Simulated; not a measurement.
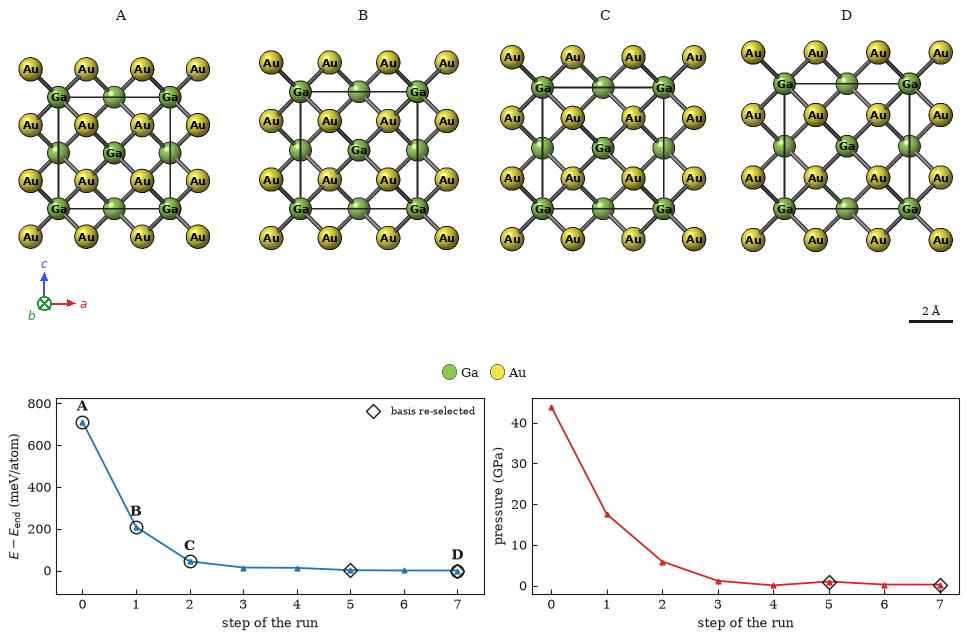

Frames of a relaxation of solid GaAu (built on the zinc blende_216 type) (coarse preliminary run), marked on the history of the run. The picture is a ball-and-stick view of the conventional cell (4 times the calculation's cell), seen along the b axis. Lengths and directions refer to the drawn axes.

Case: zinc blende type (F-43m, No. 216).

These are results of DFT PBE, scalar-relativistic, plane waves, PAW, not measurements. Set-up: plane-wave cutoff 420 eV; k-point mesh 6 × 6 × 6; occupations gaussian; smearing width 0.1 eV; no spin polarisation; cell and atoms relaxed; force threshold 0.04 eV/Å; at most 70 steps.

**What happens along the run?**

The energy falls by 713 meV per atom in 5 accepted moves (7 points after the start). All forces vanish by symmetry, so only the cell relaxes. Pressure: 43.92 GPa at the start and 0.25 GPa at the end. At 2 points the geometry stayed and the basis and grid were re-selected for the new cell (energy shift of 11.3 meV per atom at most each time). The atoms keep their places relative to the cell (all moves are under 0.005 Å). The drawn cell changes as follows: a = b = c 5.255 → 5.888 Å (+12.0 %); the volume changes by +40.7 %. Some distances before and after: Au–Ga 2.275 → 2.549 Å. The space group stays F-43m (No. 216). The run took 31 s on 1 thread of Intel(R) Xeon(R) Processor @ 2.70GHz, with other jobs on the host, peak memory 0.35 GiB. From step 0 to 1: volume +15.3 %, energy −504 meV per atom. From step 1 to 2: volume +11.3 %, energy −165 meV per atom. From step 2 to 7: volume +9.5 %, energy −44.0 meV per atom.

| step | E − E(0), meV/atom | pressure, GPa | volume, Å³/atom | note |
| --- | --- | --- | --- | --- |
| 0 | 0.00 | 43.92 | 18.137 |  |
| 1 | -503.77 | 17.54 | 20.921 |  |
| 2 | -669.12 | 5.91 | 23.289 |  |
| 3 | -698.94 | 1.17 | 24.708 |  |
| 4 | -700.35 | 0.05 | 25.124 |  |
| 5 | -711.64 | 0.99 | 25.124 | same geometry, new basis |
| 6 | -713.01 | 0.25 | 25.512 |  |
| 7 | -713.12 | 0.25 | 25.512 | same geometry, new basis |
